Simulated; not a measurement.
**Janus WSSe antidot lattice, bare edges, S on Se sites (39 atoms) in motion**

Aim: follow Janus WSSe antidot lattice, bare edges, S on Se sites (39 atoms) for a short time with forces from DFT, then look at structure and electrons in the last frame.

Main program and level: unnamed code; Kohn-Sham DFT, PBE, PAW (set soft_2, large core), plane waves.

### 1. Starting point

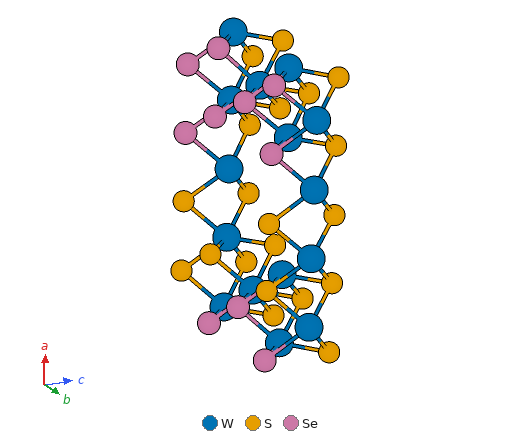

The starting structure, seen from the side, with the a axis up (tungsten blue, sulfur orange, selenium pink). Some periodic images of atoms are drawn too.

The cell holds 39 atoms: 13 W, 18 S and 8 Se. Its edges and angles: a = 12.880 Å, b = 11.154 Å, c = 13.230 Å, α = 90.0°, β = 90.0°, γ = 90.0°. It derives from WSeS (Janus WSSe). Janus WSSe (a = 3.22 Å), rectangular cell with x along the zigzag direction; 4 x 2 cells with a hole of radius 2.5 Å, 10 Å of vacuum, 5 of 13 Se replaced by S at random; not relaxed, displaced by a Gaussian of 0.02 Å. Vacuum lies along c.

What the set-up can't give: The main run has no spin polarisation, so moments on W can't form in it, and no Hubbard term. Sampling is at Γ alone, for a cell whose shortest periodic width is 11 Å. Spin–orbit coupling is left out, which matters for the levels of the heavy elements.

### 2. Dynamics at 600 K

A Nosé–Hoover thermostat steers the temperature while disturbing the dynamics little. The time step is 2.0 fs.

input.yaml reads:

```yaml
crystal:
  lattice:
    - [12.88, 0.0, 0.0]
    - [0.0, 11.15441, 0.0]
    - [0.0, 0.0, 13.23]
  atoms:
    - { symbol: W, position: [0.00046, 0.17259, 0.50545] }
    - { symbol: S, position: [0.1257, 0.08161, 0.62374] }
    - { symbol: S, position: [0.12471, 0.08461, 0.37858] }
    - { symbol: W, position: [0.12756, 0.41764, 0.50548] }
    [... 29 atom lines left out ...]
    - { symbol: W, position: [0.7488, 0.6694, 0.50957] }
    - { symbol: S, position: [0.87414, 0.58447, 0.61965] }
    - { symbol: Se, position: [0.87177, 0.58501, 0.37763] }
    - { symbol: W, position: [0.87862, 0.91698, 0.50735] }
    - { symbol: S, position: [0.74951, 0.83108, 0.62082] }
    - { symbol: Se, position: [0.75007, 0.8342, 0.3771] }
kpoints:
  mp_grid: { grid: [1, 1, 1] }
hamiltonian:
  xc: pbe
  pseudopotentials: { kind: paw, core: large }
scf:
  occupations: { method: gaussian, width: 0.025 }
output:
  forces: true
md:
  timestep: 2.0
  n_steps: 106
  ensemble: nvt_nose_hoover
  temperature: 600
  initial_velocities: maxwell_boltzmann
  seed: 4180
```

Run with:

```sh
> dft run input.yaml --threads 4 --pin off --max-ram 8192MiB --backend cpu --events-out ev --progress --plain --runs-dir out
```

Run time: 13 min. Hardware: 4 threads of Arm Neoverse V1, shared host; peak memory 1.7 GiB.

The program notes that potentials were chosen by core size and it switched symmetry off.

The trajectory, sampled:

```csv
time (fs),T (K),potential (meV/atom),conserved (meV/atom)
0.0,600,0.0,0.00
14.0,539,7.8,0.02
28.0,531,9.0,0.01
42.0,578,3.8,0.01
56.0,602,1.5,-0.02
70.0,462,20.1,0.04
84.0,417,27.0,0.06
98.0,575,9.3,0.00
114.0,633,6.0,0.02
128.0,624,10.7,0.02
142.0,624,14.3,0.02
156.0,599,20.9,0.04
170.0,599,24.1,0.06
184.0,658,19.8,0.02
198.0,599,29.8,0.04
212.0,503,43.9,0.09
```

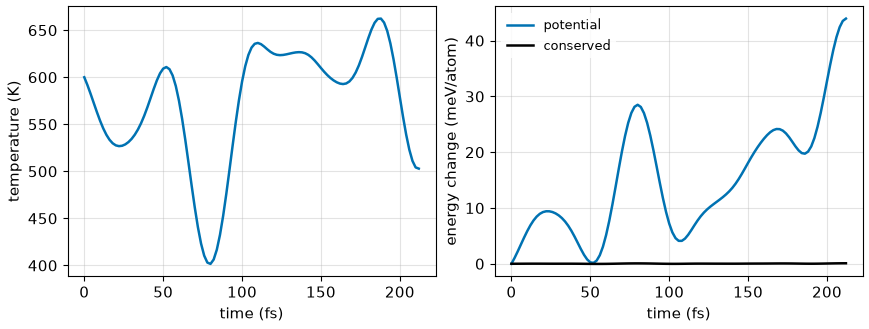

Temperature and energies against time.

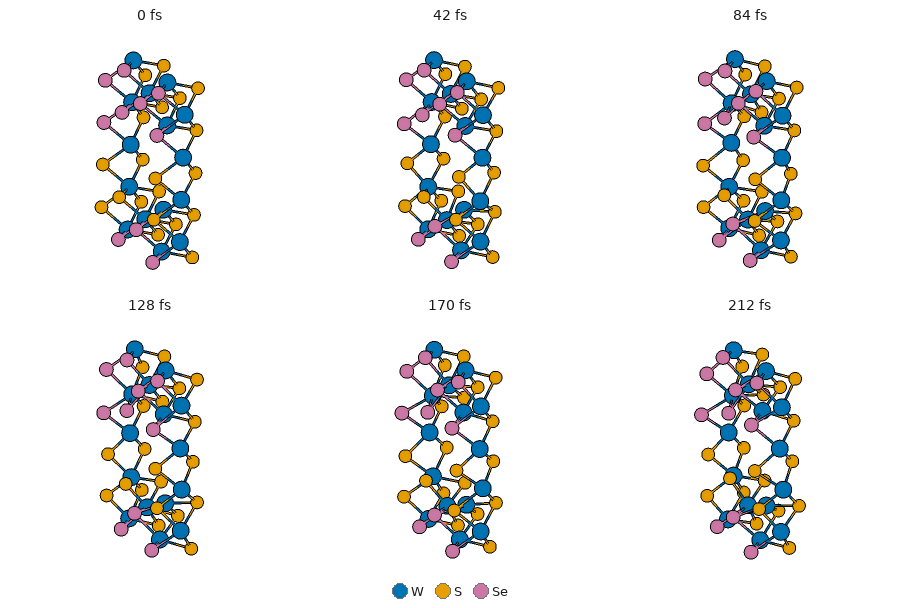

6 frames of the run.

Mean square displacement from the first frame to the last: W 0.087 Å², S 0.14 Å², Se 0.19 Å².

Positions (Å) and forces (eV/Å) at 212.0 fs:

```xyz
39
Lattice="12.880 0.000 0.000 0.000 11.154 0.000 0.000 0.000 13.230" Properties=species:S:1:pos:R:3:forces:R:3 pbc="T T T"
W    -0.007    1.876    6.737    0.026    0.259   -0.876
S     1.591    1.038    8.383   -1.010   -0.660    0.463
S     1.714    1.112    5.382    0.683    1.020   -2.164
W     1.942    4.733    6.856   -0.550   -0.133   -0.831
S    12.961    3.736    8.117   -0.303    0.727    0.630
Se    0.238    3.733    4.928   -0.515   -0.318    1.393
W     0.088    7.256    6.641    0.241    0.205   -0.801
S     1.883    6.459    8.456   -1.025    0.563   -0.222
Se    1.788    6.382    4.824    1.079    0.529    1.315
W     1.701   10.421    6.662   -1.313   -2.136    3.029
S    12.833    9.249    8.000    0.049    0.538    0.169
Se   12.935    9.385    4.822    0.142   -0.167    1.041
W     3.310    1.928    7.051   -0.190    0.859   -1.089
S     4.955    0.922    8.328    0.865    0.103    1.854
S     4.790    0.912    5.453   -0.625    0.491   -2.599
S     3.337    3.831    8.599   -0.284   -0.405    0.374
S     3.821    3.789    5.803    0.052    0.582   -1.568
W     2.881    7.786    6.763   -0.420   -1.526    0.906
W     4.824   10.189    6.856    0.645   -0.657    0.690
S     3.189    9.540    8.517   -0.240   -1.018   -1.004
S     3.309    9.482    5.309   -0.407    0.213   -3.080
W     6.550    1.639    6.683    0.995   -0.324    2.271
S     8.114    0.716    8.356   -0.745    0.430   -1.486
Se    7.902    0.944    4.784    0.382   -0.145    0.096
W     7.967   10.108    6.497   -0.601   -0.949    0.437
S     6.471    9.036    8.113    0.385    0.250   -0.362
S     6.122    9.095    5.048    1.331    0.872    1.182
W     9.434    1.946    6.766    0.077   -0.127   -0.670
S    11.156    0.809    8.032    0.143    0.399    1.388
Se   11.058    1.136    4.996    0.565   -0.428   -0.235
W    11.129    4.582    6.652    1.214    0.946    0.090
S     9.842    3.609    8.390   -0.595    0.139    0.009
Se    8.957    4.158    5.321    0.441   -0.479    0.417
W     9.996    7.359    6.402   -0.198   -0.063    1.560
S    11.301    6.456    8.244   -0.047   -0.406   -1.029
Se   11.460    6.279    4.721    0.054    0.319    0.464
W    11.129   10.168    6.524    0.862   -0.224   -1.323
S     9.602    9.141    8.052   -0.290   -0.238   -0.811
Se    9.661    9.072    4.662   -0.871    0.959    0.372
```

Table of mean square displacement by time lag:

```csv
time lag (fs),S (Å²),Se (Å²),W (Å²)
2.0,1.7e-4,7.1e-5,3.4e-5
14.0,0.00789,0.00349,0.00165
22.0,0.0179,0.00844,0.00393
36.0,0.0382,0.0211,0.00956
48.0,0.0514,0.0342,0.0154
58.0,0.0567,0.0454,0.0206
70.0,0.0569,0.0583,0.0274
84.0,0.0537,0.0719,0.0358
92.0,0.0532,0.0789,0.0410
106.0,0.0578,0.0900,0.0507
```

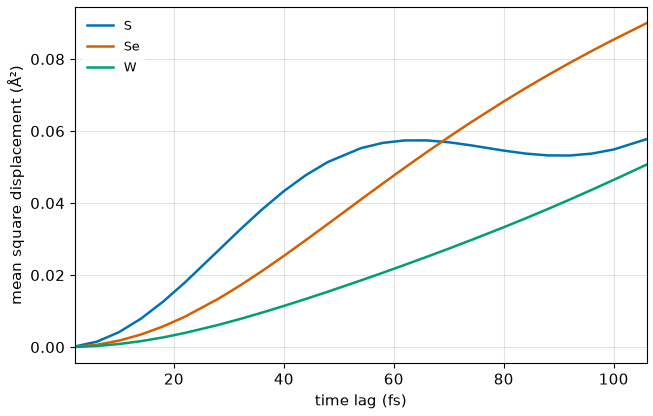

Mean square displacement against time lag.

Over the second half of 212 fs the temperature averages 611 K with swings of 37 K r.m.s. The conserved energy stays within 0.09 meV/atom. From first frame to last Se has the largest mean square displacement, 0.19 Å² at the end; the farthest move is 1.01 Å. The run spans 0.21 ps, too short for its means to be equilibrium values.

### 3. Local order late in the run

The g(r) is a mean over the second half; what follows it is taken at the last frame.

Mean of 15 frames; normalised to the volume that the atoms fill. g(r), total and by pair (bins of 0.2 Å):

```csv
r (Å),total,S-S,S-W,S-Se,W-W,W-Se,Se-Se
2.10,0.02,0.00,0.06,0.00,0.00,0.00,0.00
2.30,1.40,0.00,4.53,0.00,0.00,0.04,0.00
2.50,2.89,0.00,6.48,0.00,0.00,6.60,0.00
2.70,0.69,0.00,0.42,0.00,0.00,4.07,0.00
2.90,0.36,0.61,0.00,0.27,1.59,0.03,0.00
3.10,1.55,3.44,0.00,1.17,4.53,0.00,2.17
3.30,1.79,3.65,0.00,1.56,4.16,0.00,6.06
3.50,0.73,0.93,0.08,0.67,1.74,0.15,3.96
3.70,0.19,0.00,0.18,0.09,0.20,0.36,0.98
3.90,0.48,0.02,1.11,0.00,0.00,0.81,0.54
4.10,0.70,0.06,1.62,0.00,0.00,1.30,0.24
4.30,0.48,0.68,0.72,0.21,0.00,0.51,0.04
4.50,0.60,1.02,0.12,1.54,0.00,0.36,0.00
4.70,0.53,0.56,0.02,1.98,0.00,0.18,0.00
4.90,0.41,0.03,0.83,0.58,0.00,0.30,0.03
5.10,0.72,0.00,1.75,0.18,0.06,0.97,0.34
5.30,0.78,0.28,1.25,0.23,0.34,1.81,0.19
5.50,0.66,0.84,0.37,0.28,1.52,0.85,0.64
5.70,0.45,0.77,0.03,0.35,1.29,0.18,0.95
5.90,0.19,0.25,0.01,0.30,0.51,0.06,0.29
6.10,0.20,0.33,0.01,0.34,0.32,0.09,0.30
6.30,0.46,0.96,0.04,0.59,0.89,0.09,0.47
6.50,0.59,0.94,0.20,1.04,0.67,0.15,0.76
6.70,0.52,0.44,0.54,0.70,0.55,0.34,0.61
6.90,0.51,0.22,0.89,0.37,0.16,0.71,0.13
7.10,0.44,0.35,0.57,0.37,0.08,0.73,0.20
7.30,0.29,0.19,0.33,0.56,0.00,0.31,0.00
7.50,0.29,0.11,0.43,0.36,0.00,0.41,0.18
```

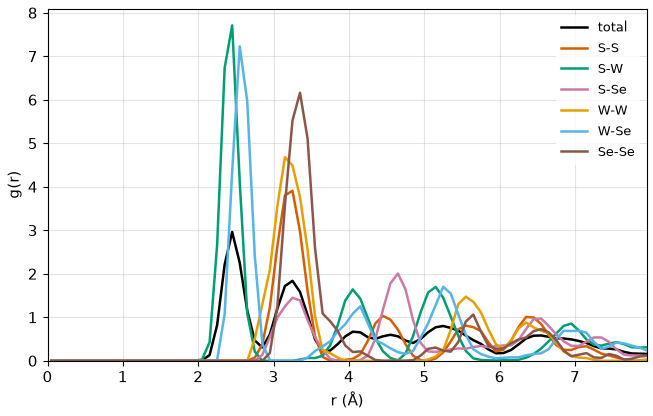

Pair distribution functions, lightly smoothed.

Bonds by pair of elements; cutoffs follow the first minimum of g(r), held within bounds set by covalent radii, and pairs that aren't listed don't count as bonded:

```csv
pair A-B,cutoff (Å),bonds,mean length (Å),spread (Å),shortest (Å),B about A,A about B
S-W,3.12,49,2.41,0.084,2.25,2.72,3.77
W-Se,3.3,23,2.62,0.089,2.43,1.77,2.88
```

How many atoms have how many bonded neighbours:

```csv
element,mean,2,3,4,6
S,2.72,5,13,0,0
Se,2.88,1,7,0,0
W,5.54,0,0,3,10
```

Bond angles, per cent of each kind in bins of 5°:

```csv
angle (°),S-W-S,S-W-Se,W-S-W,W-Se-W,Se-W-Se
65–70,0.0,0.0,2.3,9.1,12.5
70–75,5.2,4.0,6.8,40.9,6.2
75–80,16.9,9.3,20.5,18.2,37.5
80–85,23.4,6.7,25.0,31.8,31.2
85–90,16.9,14.7,29.5,0.0,0.0
90–95,6.5,9.3,13.6,0.0,6.2
95–100,0.0,0.0,2.3,0.0,0.0
100–105,0.0,0.0,0.0,0.0,6.2
105–110,0.0,0.0,0.0,0.0,0.0
110–115,0.0,0.0,0.0,0.0,0.0
115–120,1.3,0.0,0.0,0.0,0.0
120–125,0.0,2.7,0.0,0.0,0.0
125–130,5.2,6.7,0.0,0.0,0.0
130–135,13.0,16.0,0.0,0.0,0.0
135–140,7.8,13.3,0.0,0.0,0.0
140–145,2.6,8.0,0.0,0.0,0.0
145–150,0.0,5.3,0.0,0.0,0.0
150–155,0.0,2.7,0.0,0.0,0.0
155–160,0.0,0.0,0.0,0.0,0.0
160–165,1.3,1.3,0.0,0.0,0.0
```

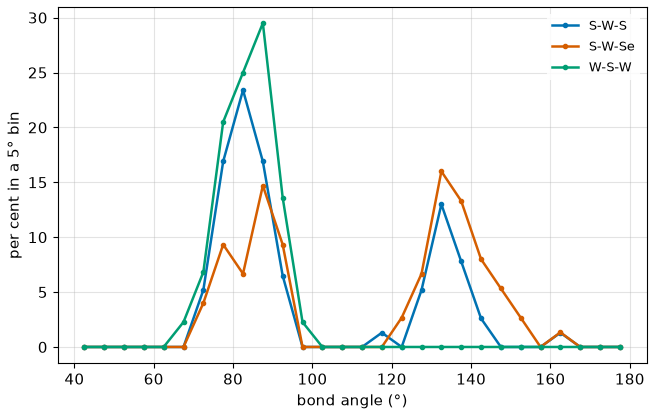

Distributions of the most common bond angles.

Bond angles (no mean is given where the spread exceeds 20°):

```csv
angle,count,mean (°),spread (°)
S-W-S,77,-,-
S-W-Se,75,-,-
W-S-W,44,83.4,6.3
W-Se-W,22,76.5,5
Se-W-Se,16,80.7,7.9
```

Bond length by coordination (bonds to H left out):

```csv
element,coordination,atoms,mean bond length (Å)
S,2,5,2.41
S,3,13,2.41
Se,2,1,2.63
Se,3,7,2.62
W,4,3,2.43
W,6,10,2.49
```

For some of the pairs, g(r) has its first main peak near 3.22 Å (S-S), 2.42 Å (S-W), 3.38 Å (S-Se), 3.14 Å (W-W), 2.60 Å (W-Se) and 3.37 Å (Se-Se). With the cutoffs above, 72 % of S atoms have 3, 88 % of Se atoms have 3 and 77 % of W atoms have 6 bonded neighbours.

[end of part 1 of 2]

[Logs are printed without paths, hosts, clocks, repeated set-up lines and the standing remarks that a program may print on its own settings, such as how far it seeks lower states.]

[Hosts, paths, dates, database ids (printed as entryN), source tags and the programs' standing remarks are cut or masked in the printed files.]
